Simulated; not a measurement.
# Simulated STM of Mo(110)-(rectangular two-atom cell)-Li, hollow site, part 2 of 3

What would an STM show on Mo(110)-(rectangular two-atom cell)-Li, hollow site at several biases?

Plane-wave DFT, PBE, built-in PAW (the session's first sound run).

So far, work function, upper face (eV): step 2 (relaxing the slab) 2.35.

**3. Band densities for the images**

This step: plane-wave DFT, PBE, built-in PAW; Tersoff-Hamann images.

In the Tersoff-Hamann model the current follows the density of the states between the Fermi level and the bias, at the tip's place. That density is a faint tail, so the mesh is dense, empty bands are added and converged tightly, and narrow windows give the spectrum.

input.yaml reads:

```yaml
crystal:
  lattice:
    - [4.4547727215, 0.0, 0.0]
    - [0.0, 3.15, 0.0]
    - [0.0, 0.0, 26.1268296122]
  atoms:
    - { symbol: Mo, position: [0.0, 0.0, 0.3253360674] }
    - { symbol: Mo, position: [0.5, 0.5, 0.3253360674] }
    - { symbol: Mo, position: [0.0, 0.5, 0.410588905] }
    - { symbol: Mo, position: [0.5, 0.0, 0.410588905] }
    - { symbol: Mo, position: [2.8681e-05, 0.0, 0.4961784732] }
    - { symbol: Mo, position: [0.5000296996, 0.5, 0.4964622075] }
    - { symbol: Mo, position: [-4.12077e-05, 0.5, 0.5781213379] }
    - { symbol: Mo, position: [0.4999308139, 0.0, 0.5823167991] }
    - { symbol: Li, position: [1.0000021079, 0.0, 0.6659454778] }
kpoints:
  mp_grid: { grid: [14, 20, 1] }
hamiltonian:
  xc: pbe
scf:
  occupations: { method: fermi_dirac, width: 0.05 }
  convergence: { dr2_threshold: 1.0e-09 }
  n_extra_bands: 20
efield:
  axis: 3
  dipole_correction: true
  ramp_position: 0.97
  ramp_width: 0.06
output:
  band_densities:
    - { e_range: [-0.1, 0] }
    - { e_range: [-0.5, 0] }
    - { e_range: [-1.0, 0] }
    - { e_range: [0, 0.1] }
    - { e_range: [0, 0.5] }
    - { e_range: [0, 1.0] }
    - { e_range: [-2.0, -1.8] }
    - { e_range: [-1.8, -1.6] }
    - { e_range: [-1.6, -1.4] }
    - { e_range: [-1.4, -1.2] }
    - { e_range: [-1.2, -1.0] }
    - { e_range: [-1.0, -0.8] }
    - { e_range: [-0.8, -0.6] }
    - { e_range: [-0.6, -0.4] }
    - { e_range: [-0.4, -0.2] }
    - { e_range: [-0.2, 0.0] }
    - { e_range: [0.0, 0.2] }
    - { e_range: [0.2, 0.4] }
    - { e_range: [0.4, 0.6] }
    - { e_range: [0.6, 0.8] }
    - { e_range: [0.8, 1.0] }
    - { e_range: [1.0, 1.2] }
    - { e_range: [1.2, 1.4] }
    - { e_range: [1.4, 1.6] }
    - { e_range: [1.6, 1.8] }
    - { e_range: [1.8, 2.0] }
  band_residual_tolerance: 0.0001
  dos: { projected: true, e_range: [-5, 4] }
  write_potential: true
  write_density: true
  volumetric_format: npy
```

Started as:

```
$ dft run input.yaml --threads 4 --pin off --max-ram 6144MiB --backend cpu --events-out ev --progress --plain --runs-dir out
```

Numbers of over 12 decimals in the logs are rounded to 6 here.

What it wrote:

```text
[...]
Crystal: 9 atoms, lattice volume = 366.626 Å³
Basis set: ecut = 420 eV, 7159 PW (Γ)
Bands: 78, of which v1, the nominal top of the filled ones, is band 58 counted from 1 (57 counted from 0)
Symmetry: 2 space group operations
[...]
k-points: 88 of 280 (time reversal used)
[...]
SCF iter   1: F=—  HF=-39848.613512 eV  |F-HF|=—  |Δ(HF+E_count)|=         —  Δρ=7.28e-3  dr2=7.11e0  ethr=1.77e-3  p=0.270 e·Å  D=1.33e-1 V/Å  ΔV_dip=-3.49 eV  dr2_dipole=4.59e0  V_vac-E_F(+/−)=1.48/4.97 eV  ⟨swp⟩=8.2  Hψ=31064  notcnv=0  defer=135
[...]
SCF iter  12: F=-39848.490188 eV  HF=-39848.490188 eV  |F-HF|=1.16e-10  |Δ(HF+E_count)|=   3.60e-9  Δρ=2.03e-7  dr2=3.01e-10  ethr=1.00e-12  p=0.180 e·Å  D=8.88e-2 V/Å  ΔV_dip=-2.32 eV  dr2_dipole=4.22e-13  V_vac-E_F(+/−)=2.32/4.64 eV  ⟨swp⟩=16.9  Hψ=24902  notcnv=0
SCF 1 converged in 12 iterations: F = -39848.490188 eV  dr2 = 3.01e-10
[...]
NSCF: frozen V_eff on 35 k-points
efield: sawtooth ramp at fractional position 0.9700 (kept from the solve that this one continues, or follows in the run), width 0.0600; the density the first Hamiltonian is built on has a dipole p = 0.180 e·Å; the dipole correction subtracts the counter field D = 8.88e-2 V/Å, which shifts the + side's vacuum level by -2.32 eV against the − side's; the planar-averaged density in the ramp window peaks in size at 2.5e-6 e/Å³
[...]
SCF converged after 12 iterations
Free energy (F): -39848.490188 eV
[...]
Internal energy: -39848.427169 eV  (E = F + TS)
E sigma→0 (E₀):  -39848.458679 eV
Entropy (-TS):   -0.063019 eV (-7.002 meV/atom)
Fermi energy:    5.223927 eV
Dipole field:    D = 0.088754 V/Å  (p = 0.179824 e·Å, saw-weighted, corrected)
Work function:   Φ+ = 2.3180 eV   Φ− = 4.6369 eV
[...]
--- Band table (eV; the first three rows and the last of 88) ---
  k-point 0: bands = [... 54 lower, 4.7623, 5.5814, 5.6208, 5.6661, 5.7585, 5.9833, 6.1878, 6.3289, ... 16 higher]
  k-point 1: bands = [... 54 lower, 4.6956, 5.4581, 5.5713, 5.6384, 5.7804, 6.0973, 6.2649, 6.3308, ... 16 higher]
  k-point 2: bands = [... 54 lower, 4.5732, 5.0935, 5.5374, 5.5667, 5.8756, 6.1438, 6.4167, 6.4528, ... 16 higher]
  k-point 87: bands = [... 54 lower, 5.9437, 6.1417, 6.1552, 6.6956, 6.7241, 6.7487, 6.7937, 6.8404, ... 16 higher]
--- Band densities, each state counted as filled ---
  window                                       electrons  max residual (eV)  cut levels
  e_range: [-0.1, 0]                            0.835714             6.9e-6           0
  e_range: [-0.5, 0]                            3.385714             6.9e-6           0
  e_range: [-1, 0]                              7.114286             6.9e-6           0
  e_range: [0, 0.1]                             0.628571             1.8e-5           0
  e_range: [0, 0.5]                             4.485714             5.0e-5           0
  e_range: [0, 1]                               9.885714             5.0e-5           0
  e_range: [-2, -1.8]                           2.214286             3.3e-6           0
  e_range: [-1.8, -1.6]                         2.150000             3.4e-6           0
  e_range: [-1.6, -1.4]                         2.585714             3.1e-6           0
  e_range: [-1.4, -1.2]                         2.092857             3.3e-6           0
  e_range: [-1.2, -1]                           1.585714             3.2e-6           0
  e_range: [-1, -0.8]                           1.528571             3.4e-6           0
  e_range: [-0.8, -0.6]                         1.407143             3.1e-6           0
  e_range: [-0.6, -0.4]                         1.407143             3.1e-6           0
  e_range: [-0.4, -0.2]                         1.171429             3.3e-6           0
  e_range: [-0.2, 0]                            1.600000             6.9e-6           0
  e_range: [0, 0.2]                             1.635714             4.8e-5           0
  e_range: [0.2, 0.4]                           1.950000             4.9e-5           0
  e_range: [0.4, 0.6]                           1.942857             5.0e-5           0
  e_range: [0.6, 0.8]                           1.935714             4.5e-5           0
  e_range: [0.8, 1]                             2.421429             3.5e-5           0
  e_range: [1, 1.2]                             2.464286             3.4e-5           0
  e_range: [1.2, 1.4]                           2.521429             3.5e-5           0
  e_range: [1.4, 1.6]                           2.550000             3.4e-5           0
  e_range: [1.6, 1.8]                           2.928571             3.5e-5           0
  e_range: [1.8, 2]                             2.650000             3.4e-5           0
```

The job ended after 2.6 min (4 threads of Arm Neoverse V1, shared host; peak memory 2.7 GiB).

This step gave:

* energy at zero smearing: -39848.4587 eV
* work function, upper face: 2.318 eV
* work function, lower face: 4.637 eV
* dipole along the normal: 0.1798 e·Å
* decay constant at -0.1 V: 0.7682 Å⁻¹
* decay constant at -0.5 V: 0.8411 Å⁻¹
* decay constant at -1 V: 0.8422 Å⁻¹
* decay constant at +0.1 V: 0.8137 Å⁻¹
* decay constant at +0.5 V: 0.6608 Å⁻¹
* decay constant at +1 V: 0.6067 Å⁻¹
* step between the vacuum levels: -2.319 eV

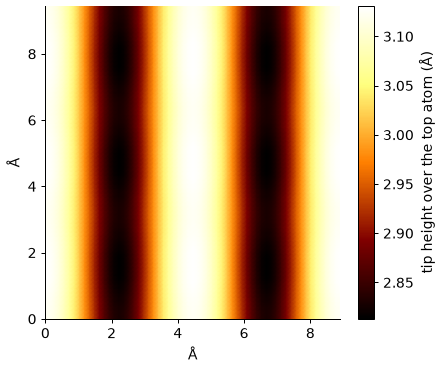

Tip height over the top atom over a1 and a2. Constant current at the density 2.268e-03 e/Å^3, sample bias +1 V. The cell is repeated, with its origin at the lower left corner.

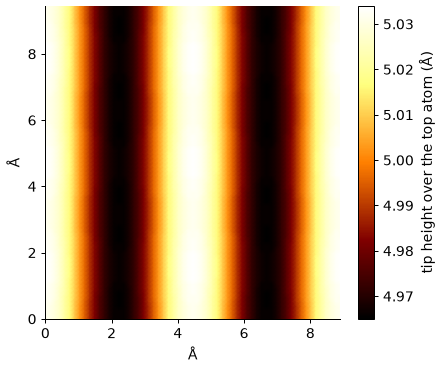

Tip height over the top atom over a1 and a2. Constant current at the density 1.999e-04 e/Å^3, sample bias +1 V. The cell is repeated, with its origin at the lower left corner.

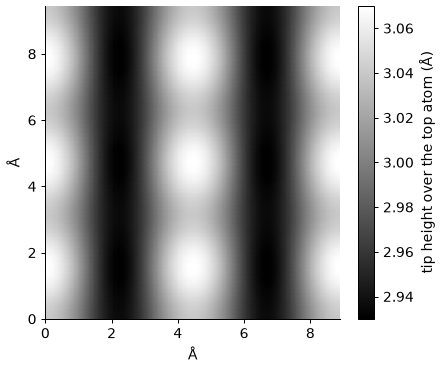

Tip height over the top atom over a1 and a2. Constant current at the density 5.458e-05 e/Å^3, sample bias -0.1 V. The cell is repeated, with its origin at the lower left corner.

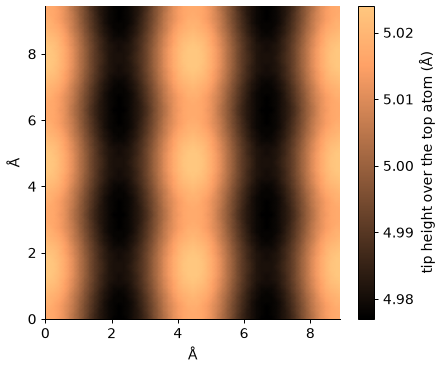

Tip height over the top atom over a1 and a2. Constant current at the density 5.732e-06 e/Å^3, sample bias -0.5 V. The cell is repeated, with its origin at the lower left corner.

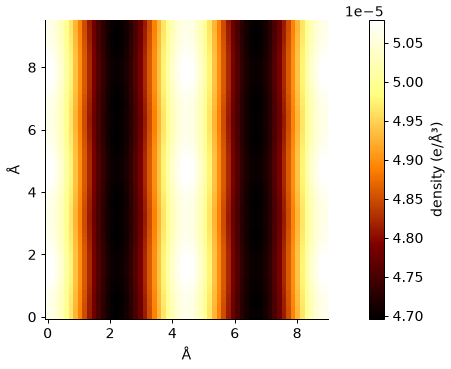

Density over a1 and a2. Constant height 5 Å over the top atom, sample bias +0.5 V. The cell is repeated, with its origin at the lower left corner.

Table of local density of states 4 A over the top atom by energy, zero at the Fermi level; values in e/(Å³ eV):

```
energy (eV)  mean over the cell  over Li (atom 9)  over Mo (atom 7)
      -1.90              1.1e-5            1.1e-5            1.2e-5
      -1.70              1.0e-5            1.1e-5            1.1e-5
      -1.50              1.4e-5            1.4e-5            1.5e-5
      -1.30              2.1e-5            2.2e-5            2.4e-5
      -1.10              1.6e-5            1.6e-5            1.7e-5
      -0.90              2.0e-5            2.1e-5            2.2e-5
      -0.70              8.0e-5            8.3e-5            8.9e-5
      -0.50              9.3e-5            9.5e-5            1.0e-4
      -0.30              4.7e-5            4.7e-5            5.0e-5
      -0.10              8.1e-5            8.3e-5            8.9e-5
      -0.05              1.2e-4            1.2e-4            1.3e-4
       0.05              9.3e-5            9.6e-5            1.0e-4
       0.10              1.7e-4            1.7e-4            1.8e-4
       0.30              5.1e-4            5.3e-4            5.5e-4
       0.50              7.2e-4            7.5e-4            7.9e-4
       0.70              8.4e-4            8.8e-4            9.2e-4
       0.90             0.00130           0.00136           0.00142
       1.10             0.00307           0.00326           0.00345
       1.30             0.00215           0.00234           0.00254
       1.50             0.00212           0.00239           0.00265
       1.70             0.00150           0.00165           0.00179
       1.90             0.00167           0.00179           0.00191
```

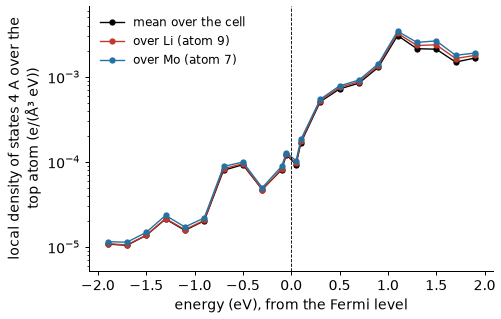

Local density of states 4 A over the top atom, plotted against energy.

States from 0 to 0.5 eV. Table of planar mean of the window's density by height over the top atom:

```
height over the top atom (Å)  planar mean of the window's density (e/Å³)
                        1.50                                     0.00361
                        1.75                                     0.00285
                        2.00                                     0.00220
                        2.25                                     0.00167
                        2.50                                     0.00125
                        2.75                                      9.3e-4
                        3.00                                      6.9e-4
                        3.25                                      5.0e-4
                        3.50                                      3.7e-4
                        3.75                                      2.7e-4
                        4.00                                      1.9e-4
                        4.25                                      1.4e-4
                        4.50                                      9.8e-5
                        4.75                                      6.9e-5
                        5.00                                      4.9e-5
                        5.25                                      3.4e-5
                        5.50                                      2.4e-5
                        5.75                                      1.7e-5
                        6.00                                      1.2e-5
                        6.25                                      8.0e-6
                        6.50                                      5.6e-6
                        6.75                                      3.8e-6
                        7.00                                      2.6e-6
```

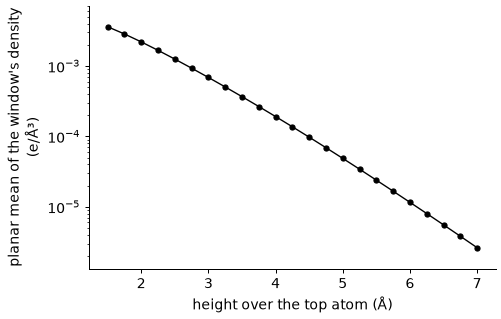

Planar mean of the window's density, plotted against height over the top atom.

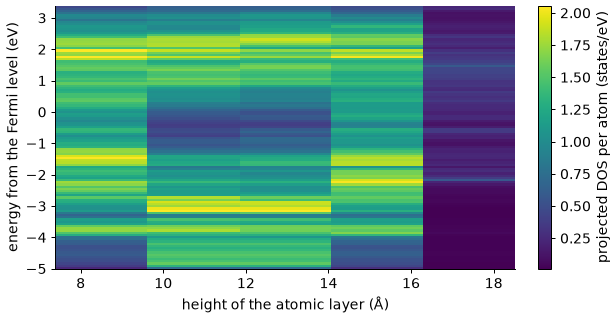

Projected DOS per atom over height of the atomic layer and energy from the Fermi level. Layers: Mo2 Mo2 Mo2 Mo2 Li from below.

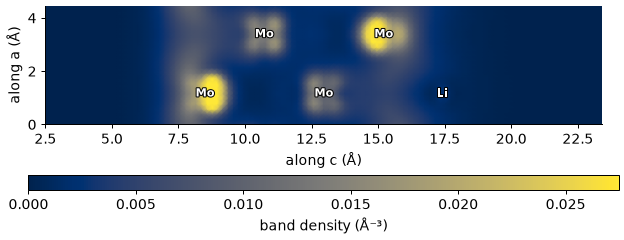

Band density in the ca plane at fractional y = 0.000, with atoms of Mo and Li within 0.2 Å of it. The map starts off the cell's origin, so that atoms lie inside it. The far vacuum is left out of the map.

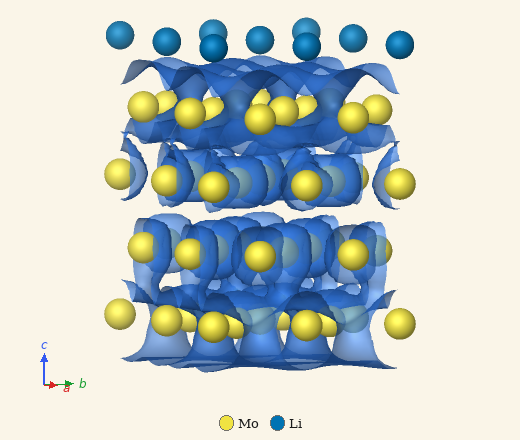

Surface of band density = 0.0042 Å⁻³, which holds about 70 % of the integral of its size. 2×2×1 cells are drawn.

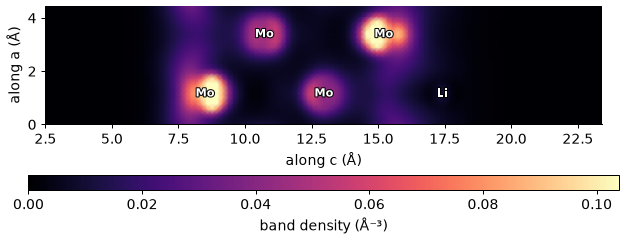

Band density in the ca plane at fractional y = 0.000, with atoms of Mo and Li within 0.2 Å of it. The map starts off the cell's origin, so that atoms lie inside it. The far vacuum is left out of the map.

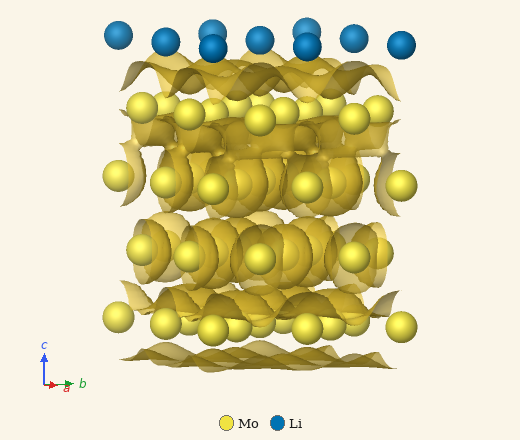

Surface of band density = 0.017 Å⁻³, which holds about 70 % of the integral of its size. 2×2×1 cells are drawn.

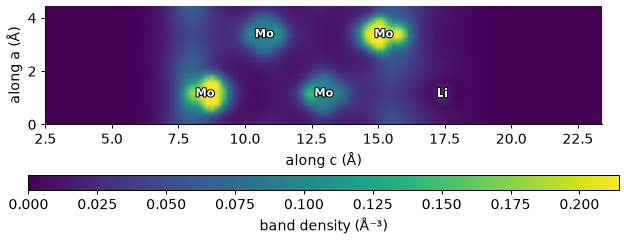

Band density in the ca plane at fractional y = 0.000, with atoms of Mo and Li within 0.2 Å of it. The map starts off the cell's origin, so that atoms lie inside it. The far vacuum is left out of the map.

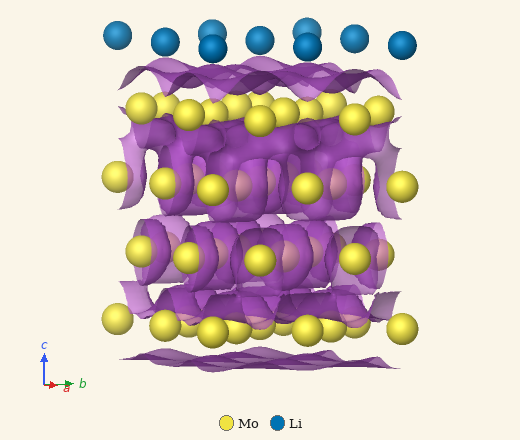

Surface of band density = 0.036 Å⁻³, which holds about 70 % of the integral of its size. 2×2×1 cells are drawn.

By hand: a state at energy E under a flat barrier decays with κ = 0.512 √(barrier in eV) Å⁻¹. For the window at +0.1 V the mean barrier is 2.32 − (+0.05) = 2.27 eV, so κ = 0.77 Å⁻¹ for states at the zone centre; the fit gives 0.81 Å⁻¹. It is larger, as for states with momentum along the surface, which decay faster.

Over the biases and setpoints the corrugation runs from 0.032 to 0.32 Å.

**4. Another functional: hamiltonian.xc = "lda"**

This step: plane-wave DFT, LDA, built-in PAW; Tersoff-Hamann images, but for the change named below.

The geometry is kept and the functional is LDA; other changes against the main runs: but for the change named below files.

input.yaml, the sections that differ from step 3:

```yaml
hamiltonian:
  xc: lda
output:
  band_densities: [{ e_range: [-0.5, 0] }, { e_range: [0, 0.5] }]
  write_potential: true
  write_density: true
  volumetric_format: npy
# crystal, kpoints, scf, efield: as in step 3
```

What it wrote:

```text
[...]
Crystal: 9 atoms, lattice volume = 366.626 Å³
Basis set: ecut = 420 eV, 7159 PW (Γ)
Bands: 78, of which v1, the nominal top of the filled ones, is band 58 counted from 1 (57 counted from 0)
Symmetry: 2 space group operations
[...]
k-points: 88 of 280 (time reversal used)
[...]
SCF iter   1: F=—  HF=-38939.382696 eV  |F-HF|=—  |Δ(HF+E_count)|=         —  Δρ=8.13e-3  dr2=5.74e0  ethr=1.77e-3  p=0.270 e·Å  D=1.33e-1 V/Å  ΔV_dip=-3.49 eV  dr2_dipole=3.46e0  V_vac-E_F(+/−)=1.75/5.23 eV  ⟨swp⟩=8.2  Hψ=31365  notcnv=0  defer=145
[...]
SCF iter  11: F=-38939.282884 eV  HF=-38939.282884 eV  |F-HF|=8.73e-11  |Δ(HF+E_count)|=   2.64e-9  Δρ=2.33e-7  dr2=4.13e-10  ethr=1.00e-12  p=0.195 e·Å  D=9.62e-2 V/Å  ΔV_dip=-2.51 eV  dr2_dipole=8.20e-11  V_vac-E_F(+/−)=2.42/4.93 eV  ⟨swp⟩=12.4  Hψ=22356  notcnv=0
SCF 1 converged in 11 iterations: F = -38939.282884 eV  dr2 = 4.13e-10
[...]
SCF converged after 11 iterations
Free energy (F): -38939.282884 eV
[...]
Internal energy: -38939.219128 eV  (E = F + TS)
E sigma→0 (E₀):  -38939.251006 eV
Entropy (-TS):   -0.063756 eV (-7.084 meV/atom)
Fermi energy:    5.001206 eV
Dipole field:    D = 0.096145 V/Å  (p = 0.194800 e·Å, saw-weighted, corrected)
Work function:   Φ+ = 2.4189 eV   Φ− = 4.9308 eV
[...]
--- Band table (eV; the first three rows and the last of 88) ---
  k-point 0: bands = [... 54 lower, 4.5535, 5.3477, 5.3813, 5.4497, 5.5288, 5.7678, 5.9591, 6.0999, ... 16 higher]
  k-point 1: bands = [... 54 lower, 4.4883, 5.2288, 5.3381, 5.4083, 5.5625, 5.8814, 6.0378, 6.0962, ... 16 higher]
  k-point 2: bands = [... 54 lower, 4.3605, 4.8683, 5.3059, 5.3465, 5.6604, 5.9158, 6.1843, 6.2170, ... 16 higher]
  k-point 87: bands = [... 54 lower, 5.7244, 5.9131, 5.9304, 6.4655, 6.4892, 6.5117, 6.5625, 6.6065, ... 16 higher]
--- Band densities, each state counted as filled ---
  window                                       electrons  max residual (eV)  cut levels
  e_range: [-0.5, 0]                            3.428571             4.9e-6           0
  e_range: [0, 0.5]                             4.492857             7.5e-5           0
```

Run time: 99 s. Hardware: 4 threads; peak memory 2.7 GiB; 6.6 min of CPU time.

Numbers from this step:

```
energy at zero smearing        : -38939.2510 eV
work function, upper face      : 2.419 eV
work function, lower face      : 4.931 eV
dipole along the normal        : 0.1948 e·Å
decay constant at -0.5 V       : 0.8793 Å⁻¹
decay constant at +0.5 V       : 0.6856 Å⁻¹
step between the vacuum levels : -2.512 eV
```

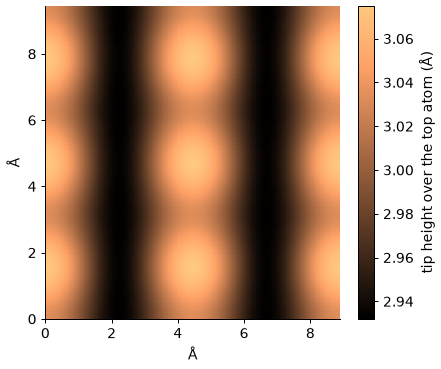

Tip height over the top atom over a1 and a2. Constant current at the density 1.626e-04 e/Å^3, sample bias -0.5 V. The cell is repeated, with its origin at the lower left corner.

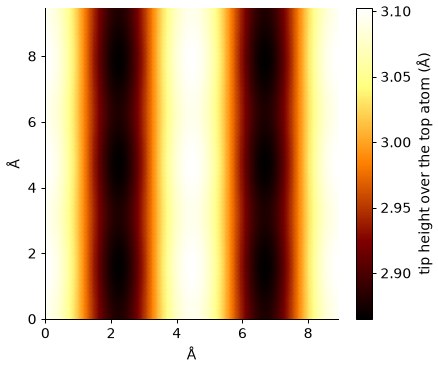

Tip height over the top atom over a1 and a2. Constant current at the density 7.740e-04 e/Å^3, sample bias +0.5 V. The cell is repeated, with its origin at the lower left corner.

The work function comes to 2.42 eV, +0.10 eV from the first level.

(Part 2 of 3 ends here.)

[Logs are printed without paths, hosts, clocks, repeated set-up lines and the standing remarks that a program may print on its own settings, such as how far it seeks lower states.]

[Hosts, paths, dates, database ids (printed as entryN), source tags and the programs' standing remarks are cut or masked in the printed files.]
